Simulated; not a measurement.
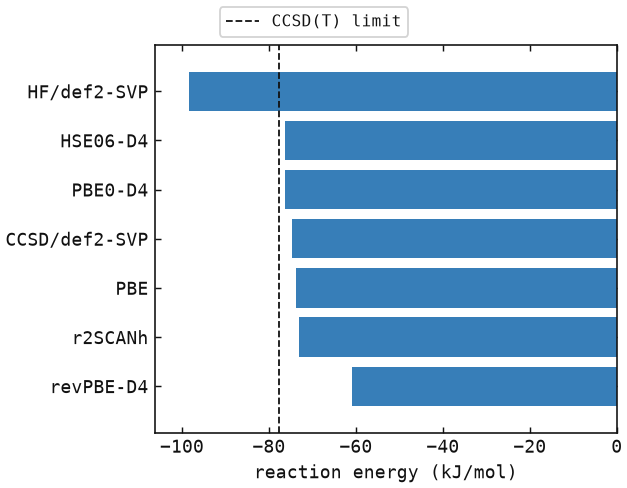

Electronic reaction energy of C₂H₄ClIO (COC(Cl)I) + H₂ ([H][H]) → CH₂ClI (ClCI) + CH₄O (CO) (SMILES in brackets) at several levels (functionals in def2-TZVPP unless a basis is named), isolated molecules at PBE0-D4 triple-zeta geometries, minima by their frequencies, no zero-point or thermal terms. The line is frozen-core CCSD(T) at the basis limit (MP2 extrapolated from triple and quadruple zeta, plus CCSD(T) less MP2 in a smaller set). No dispersion term is added to PBE and r2SCANh. The distance of HF/def2-SVP and CCSD/def2-SVP to the limit includes basis error. Core potentials past Kr.

**What do zero-point energy and temperature add?**

Zero-point change 23.3 kJ/mol; at 298.15 K and 1 bar the CCSD(T) limit plus thermal terms gives an enthalpy of reaction of −58.5 and a free energy of −73.9 kJ/mol (harmonic PBE0-D4 modes, ideal gas).

**Give the values.**

| level | kJ/mol | less CCSD(T) limit |
| --- | --- | --- |
| HF/def2-SVP | −98.4 | −20.7 |
| HSE06-D4 | −76.4 | 1.3 |
| PBE0-D4 | −76.2 | 1.4 |
| CCSD/def2-SVP | −74.7 | 3.0 |
| PBE | −73.9 | 3.8 |
| r2SCANh | −73.0 | 4.6 |
| revPBE-D4 | −60.9 | 16.8 |
| CCSD(T) limit | −77.7 | 0.0 |

Known limits of this run: outer-core shells are correlated without core-valence functions, which makes the correlated values less sure; spin-orbit coupling is left out, and with I it can shift these values; one conformer of each flexible molecule.
